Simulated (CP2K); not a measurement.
# doublet [Si2H4F2]+: levels of theory compared

Aim: a comparison of 3 runs (AM1, PM3, PM6) of doublet [Si2H4F2]+. 

Program for the calculation: CP2K 2026.2.

6 further runs of the same task are left out: 3 that didn't finish, 3 set aside as unsound or not needed. Runs told in other sessions of the task aren't counted.

### Step 1. The structure to begin with

[Si2H4F2]+: 8 atoms, total charge +1, spin state doublet. SMILES of the parent species: `F[SiH](F)[SiH3]`. The coordinates come from a PBE0-D4/def2-TZVP relaxation. That shape belongs to the parent species and isn't relaxed for this state.

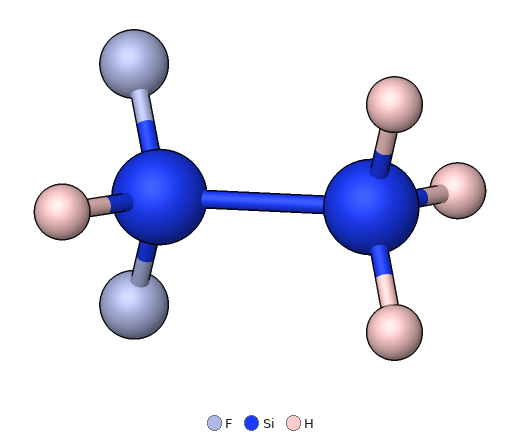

The structure, seen from a chosen angle (fluorine light blue, silicon blue, hydrogen pink).

### Step 2. The energy at AM1 (run 1)

molecule.inp

```
&GLOBAL
   PROJECT_NAME molecule
   RUN_TYPE ENERGY
   PRINT_LEVEL MEDIUM
&END GLOBAL

&FORCE_EVAL
   METHOD QUICKSTEP
   &DFT
      CHARGE 1
      MULTIPLICITY 2
      UKS T
      &QS
         METHOD AM1
         EPS_DEFAULT 1.0E-10
         &SE
            &COULOMB
               CUTOFF [angstrom] 50
               RC_RANGE [angstrom] 0
            &END COULOMB
            &EXCHANGE
               CUTOFF [angstrom] 50
               RC_RANGE [angstrom] 0
            &END EXCHANGE
         &END SE
      &END QS
      &POISSON
         PERIODIC NONE
         POISSON_SOLVER ANALYTIC
      &END POISSON
      # self-consistent field
      &SCF
         SCF_GUESS ATOMIC
         EPS_SCF 1.0E-07
         MAX_SCF 80
         ADDED_MOS 4
         &DIAGONALIZATION
            ALGORITHM STANDARD
         &END DIAGONALIZATION
         &MIXING
            METHOD DIRECT_P_MIXING
            ALPHA 0.4
         &END MIXING
      &END SCF
      &PRINT
         &MOMENTS
            PERIODIC F
            REFERENCE COM
            MAX_MOMENT 1
         &END MOMENTS
         &MO ON
            ENERGIES T
            OCCUPATION_NUMBERS T
            NDIGITS 6
            &EACH
               QS_SCF 0
            &END EACH
            ADD_LAST NUMERIC
         &END MO
         &HIRSHFELD OFF
         &END HIRSHFELD
      &END PRINT
   &END DFT
   # structure
   &SUBSYS
      &CELL
         ABC 16.1 14.7 15.4
         PERIODIC NONE
      &END CELL
      &COORD
         UNIT bohr
         F      1.8366248    -1.9774094     3.2682813
         Si     2.0065112    -0.6056572     0.5933740
         F      3.0588997    -2.6314436    -1.3700514
         Si    -2.0318335     0.7044899    -0.6555460
         H      3.9325201     1.4150269     0.8159837
         H     -3.0144911     2.5554766     1.2149049
         H     -1.8579787     1.9375362    -3.1734171
         H     -3.7562086    -1.5057338    -0.7987872
      &END COORD
      &TOPOLOGY
         &CENTER_COORDINATES
         &END CENTER_COORDINATES
      &END TOPOLOGY
   &END SUBSYS
&END FORCE_EVAL
```

On the command line:

```sh
$ OMP_NUM_THREADS=1 cp2k.psmp -i molecule.inp -o molecule.out
```

Log:

```text
CP2K| version string:                                       CP2K version 2026.2
[...]
 GLOBAL| Method name                                                        CP2K
[...]
 GLOBAL| Run type                                                         ENERGY
[...]
                             - Atoms:                                          8
[...]
                             - Spherical basis functions:                     20
[...]
 Number of electrons:                                                         13
[...]
     1 P_Mix/Diag. 0.40E+00    0.0     0.38700587       -39.5305601343 -3.95E+01
[...]
    29 DIIS/Diag.  0.42E-07    0.0     0.00000006       -43.5512056041 -1.14E-13
  *** SCF run converged in    29 steps ***
  Core-core repulsion energy [eV]:                           1446.70198636177270
  Core Hamiltonian energy [eV]:                             -1952.56305185943984
  Two-electron integral energy [eV]:                        -1358.45501522445375
  Electronic energy [eV]:                                   -2631.79055947166671
  Total energy [eV]:                                        -1185.08857310989401
  Atomic reference energy [eV]:                              1188.24654902087104
  Heat of formation [kcal/mol]:                                72.82466031695301
[...]
 SE_DIPOLE| Moment [Debye]          1.40010947      -3.06317504       0.80063162
 SE_DIPOLE| Derivative [a.u.]       0.00000000       0.00000000       0.00000000
 ENERGY| Total FORCE_EVAL ( QS ) energy [hartree]            -43.551205604133926
[...]
```

Wall time 0.26 s (1 thread of Arm Neoverse V2, shared host).

### Step 3. The energy at PM3 (run 2)

molecule.inp

```
&GLOBAL
 PROJECT_NAME molecule
 RUN_TYPE ENERGY
 PRINT_LEVEL MEDIUM
&END GLOBAL
&FORCE_EVAL
 METHOD Quickstep
 &DFT
  CHARGE 1
  MULTIPLICITY 2
  UKS T
  &QS
   METHOD PM3
   EPS_DEFAULT 1.0E-10
   &SE
    &COULOMB
     CUTOFF [angstrom] 50
     RC_RANGE [angstrom] 0
    &END COULOMB
    &EXCHANGE
     CUTOFF [angstrom] 50
     RC_RANGE [angstrom] 0
    &END EXCHANGE
   &END SE
  &END QS
  &POISSON
   PERIODIC NONE
   POISSON_SOLVER ANALYTIC
  &END POISSON
  &SCF
   SCF_GUESS ATOMIC
   EPS_SCF 1.0E-07
   MAX_SCF 100
   ADDED_MOS 2
   &DIAGONALIZATION
    ALGORITHM STANDARD
   &END DIAGONALIZATION
   &MIXING
    METHOD DIRECT_P_MIXING
    ALPHA 0.4
   &END MIXING
  &END SCF
  &PRINT
   &MOMENTS
    PERIODIC F
    REFERENCE COM
    MAX_MOMENT 1
   &END MOMENTS
   &MO ON
    ENERGIES T
    OCCUPATION_NUMBERS T
    NDIGITS 6
    &EACH
     QS_SCF 0
    &END EACH
    ADD_LAST NUMERIC
   &END MO
   &HIRSHFELD OFF
   &END HIRSHFELD
  &END PRINT
 &END DFT
 &SUBSYS
  &CELL
   ABC [angstrom] 14.1 12.7 13.4
   PERIODIC NONE
  &END CELL
  &COORD
   F      0.971900    -1.046400     1.729500
   Si     1.061800    -0.320500     0.314000
   F      1.618700    -1.392500    -0.725000
   Si    -1.075200     0.372800    -0.346900
   H      2.081000     0.748800     0.431800
   H     -1.595200     1.352300     0.642900
   H     -0.983200     1.025300    -1.679300
   H     -1.987700    -0.796800    -0.422700
  &END COORD
  &TOPOLOGY
   &CENTER_COORDINATES
   &END CENTER_COORDINATES
  &END TOPOLOGY
 &END SUBSYS
&END FORCE_EVAL
```

On the command line:

```sh
$ OMP_NUM_THREADS=1 cp2k.psmp -i molecule.inp -o molecule.out
```

Log:

```text
CP2K| version string:                                       CP2K version 2026.2
[...]
 GLOBAL| Method name                                                        CP2K
[...]
 GLOBAL| Run type                                                         ENERGY
[...]
                             - Atoms:                                          8
[...]
                             - Spherical basis functions:                     20
[...]
 Number of electrons:                                                         13
[...]
     1 P_Mix/Diag. 0.40E+00    0.0     0.37463800       -36.1664104228 -3.62E+01
[...]
    41 DIIS/Diag.  0.58E-07    0.0     0.00000009       -39.7137501135 -5.68E-14
  *** SCF run converged in    41 steps ***
  Core-core repulsion energy [eV]:                           1243.81661258303211
  Core Hamiltonian energy [eV]:                             -1811.65872473767649
  Two-electron integral energy [eV]:                        -1025.64797313438476
  Electronic energy [eV]:                                   -2324.48271130486864
  Total energy [eV]:                                        -1080.66609872183676
  Atomic reference energy [eV]:                              1082.98024102087038
  Heat of formation [kcal/mol]:                                53.36539340481954
[...]
 SE_DIPOLE| Moment [Debye]          1.70823387      -2.92855498       0.86279855
 SE_DIPOLE| Derivative [a.u.]       0.00000000       0.00000000       0.00000000
 ENERGY| Total FORCE_EVAL ( QS ) energy [hartree]            -39.713750113501177
[...]
```

Run time: 0.28 s. Hardware: 1 thread of Arm Neoverse V2, shared host.

### Step 4. The energy at PM6 (run 3)

gas.inp

```
&GLOBAL
  PROJECT_NAME gas
  RUN_TYPE ENERGY
  PRINT_LEVEL MEDIUM
&END GLOBAL

&FORCE_EVAL
  METHOD QUICKSTEP
  &DFT
    CHARGE 1
    MULTIPLICITY 2
    LSD T
    &QS
      METHOD PM6
      EPS_DEFAULT 1.0E-10
      &SE
        &COULOMB
          CUTOFF [angstrom] 50
          RC_RANGE [angstrom] 0
        &END COULOMB
        &EXCHANGE
          CUTOFF [angstrom] 50
          RC_RANGE [angstrom] 0
        &END EXCHANGE
      &END SE
    &END QS
    &POISSON
      PERIODIC NONE
      POISSON_SOLVER ANALYTIC
    &END POISSON
    &SCF
      SCF_GUESS ATOMIC
      EPS_SCF 1.0E-07
      MAX_SCF 80
      ADDED_MOS 2
      &DIAGONALIZATION
        ALGORITHM STANDARD
      &END DIAGONALIZATION
      &MIXING
        METHOD DIRECT_P_MIXING
        ALPHA 0.4
      &END MIXING
    &END SCF
    &PRINT
      &MOMENTS
        PERIODIC F
        REFERENCE COM
        MAX_MOMENT 1
      &END MOMENTS
      &MO ON
        ENERGIES T
        OCCUPATION_NUMBERS T
        NDIGITS 6
        &EACH
          QS_SCF 0
        &END EACH
        ADD_LAST NUMERIC
      &END MO
      &HIRSHFELD OFF
      &END HIRSHFELD
    &END PRINT
  &END DFT
  &SUBSYS
    &CELL
      ABC 14.1 12.7 13.4
      PERIODIC NONE
    &END CELL
    &COORD
      UNIT bohr
      F      1.8366248    -1.9774094     3.2682813
      Si     2.0065112    -0.6056572     0.5933740
      F      3.0588997    -2.6314436    -1.3700514
      Si    -2.0318335     0.7044899    -0.6555460
      H      3.9325201     1.4150269     0.8159837
      H     -3.0144911     2.5554766     1.2149049
      H     -1.8579787     1.9375362    -3.1734171
      H     -3.7562086    -1.5057338    -0.7987872
    &END COORD
    &TOPOLOGY
      &CENTER_COORDINATES
      &END CENTER_COORDINATES
    &END TOPOLOGY
  &END SUBSYS
&END FORCE_EVAL
```

On the command line:

```sh
$ OMP_NUM_THREADS=1 cp2k.psmp -i gas.inp -o gas.out
```

Log:

```text
CP2K| version string:                                       CP2K version 2026.2
[...]
 GLOBAL| Method name                                                        CP2K
[...]
 GLOBAL| Run type                                                         ENERGY
[...]
                             - Atoms:                                          8
[...]
                             - Spherical basis functions:                     30
[...]
 Number of electrons:                                                         13
[...]
     1 P_Mix/Diag. 0.40E+00    0.0     0.41549388       -37.4607491514 -3.75E+01
[...]
    22 DIIS/Diag.  0.53E-07    0.0     0.00000005       -41.7772828705 -2.56E-13
  *** SCF run converged in    22 steps ***
  Core-core repulsion energy [eV]:                           1283.24863503490542
  Core Hamiltonian energy [eV]:                             -1869.74574564444470
  Two-electron integral energy [eV]:                        -1100.64114012727941
  Electronic energy [eV]:                                   -2420.06631570808440
  Total energy [eV]:                                        -1136.81768067317876
  Atomic reference energy [eV]:                              1138.23572602087074
  Heat of formation [kcal/mol]:                                32.70090515913886
[...]
 SE_DIPOLE| Moment [Debye]          2.65981175      -4.14815745       1.28549355
 SE_DIPOLE| Derivative [a.u.]       0.00000000       0.00000000       0.00000000
 ENERGY| Total FORCE_EVAL ( QS ) energy [hartree]            -41.777282870502546
[...]
```

It took 0.24 s on 1 thread of Arm Neoverse V2, shared host.

### Step 5. The series

| run | level | iteration cap | cell | energy (Eh) | HOMO energy (eV) | LUMO energy (eV) | heat of formation (kcal/mol) | wall time |
| --- | --- | --- | --- | --- | --- | --- | --- | --- |
| 1 | AM1 | 80 | (16.1, 14.7, 15.4) | -43.551206 | -16.77 | -10.05 | 72.8 | 0.26 s |
| 2 | PM3 | 100 | (14.1, 12.7, 13.4) | -39.713750 | -14.93 | -9.37 | 53.4 | 0.28 s |
| 3 | PM6 | 80 | (14.1, 12.7, 13.4) | -41.777283 | -14.52 | -8.87 | 32.7 | 0.24 s |

### Step 6. What came out

```
                                 quantity          value
                      run 3: total energy   -41.77728 Eh
run 3: HOMO energy (highest over α and β)      -14.52 eV
 run 3: LUMO energy (lowest over α and β)       -8.87 eV
                 run 3: heat of formation  32.7 kcal/mol
```

**Reading.** Force-field and semi-empirical energies have zeros of their own, so their totals don't compare. All runs together took 0.78 s, the longest 0.28 s.
